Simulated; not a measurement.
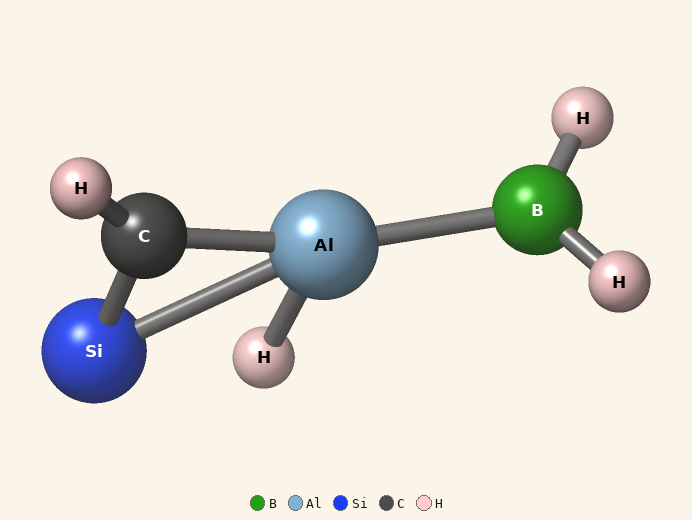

Computed geometry: PBE0-D4/def2-TZVP optimisation. No frequency run is at hand to confirm it as a minimum. Level of theory: RKS PBE0-D4/def2-TZVPP.

Estimate the HOMO–LUMO gap.

3.36 eV.

Estimate the HOMO energy (Kohn–Sham orbital).

−6.29 eV.

What is the dispersion correction?

−14.3 kJ/mol.

Timing: the PBE0-D4/def2-TZVPP run behind this (8 atoms in its input) took 3.2 s of wall time on 2 threads of Arm Neoverse V1. The host was shared, so the time is rough. The program was a development build.
